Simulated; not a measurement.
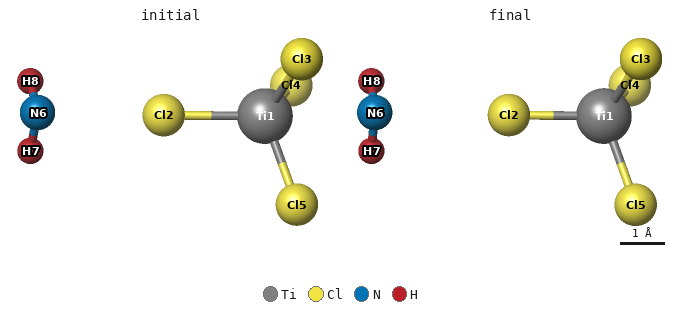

The structure of TiNH$_{2}$Cl$_{4}$ (multiplicity 2) before (left) and after (right) a relaxation, at one scale.

The picture is a ball-and-stick view, seen face on.

The run was meant to prepare an end point of a later path (reaction) calculation, from a guessed geometry; whether the relaxed structure still is that end point isn't judged here.

Level of theory: UKS PBE/def2-SVP.

Input
```yaml
crystal:
  periodic: [false, false, false]
  atoms:
    - { symbol: Ti, position_ang: [0.005045, -0.003176, -0.101646] }
    - { symbol: Cl, position_ang: [0.043101, -0.025349, 2.215714] }
    - { symbol: Cl, position_ang: [2.035316, 0.007099, -0.865677] }
    - { symbol: Cl, position_ang: [-1.030329, 1.776325, -0.789859] }
    - { symbol: Cl, position_ang: [-1.031902, -1.765386, -0.828408] }
    - { symbol: "N", position_ang: [0.364239, -0.234332, 5.121473] }
    - { symbol: H, position_ang: [-0.62543, -0.552756, 5.253921] }
    - { symbol: H, position_ang: [0.24226, 0.797575, 5.256883] }
magnetization:
  spin_polarized: true
  initial_magnetization: 1
basis:
  gaussian: { orbitals: def2-SVP }
hamiltonian:
  xc: pbe
relax:
  f_tol: 0.03
  max_steps: 50
output:
  orbitals: {}
```

Launched with:
```bash
dft run input.yaml --threads 4 --pin off --max-ram 5120MiB --backend cpu --events-out ev --progress --plain --runs-dir out
```

> Describe what moved and what it gained.

Over 6 geometry steps the energy falls by 2.95 kcal/mol. The largest force component goes from 1.6 to 0.0099 eV/Å. The atom that moves furthest after the best rigid fit is Cl2 (0.12 Å). By element the largest moves are Cl 0.12 Å, N 0.06 Å, H 0.02 Å, Ti 0.02 Å. Near-neighbour distances that change, for instance: Ti1–Cl2 2.318 → 2.176 Å, Ti1–Cl4 2.171 → 2.175 Å, Ti1–Cl3 2.169 → 2.174 Å. The run took 20 s on 4 threads of Intel(R) Xeon(R) CPU @ 2.60GHz (Ice Lake), with other jobs on the host, peak memory 0.26 GiB.

Limits of the set-up: the start holds two separate molecules, 2.9 Å apart at their closest, whose relative position is a soft coordinate and is computed without a dispersion correction.
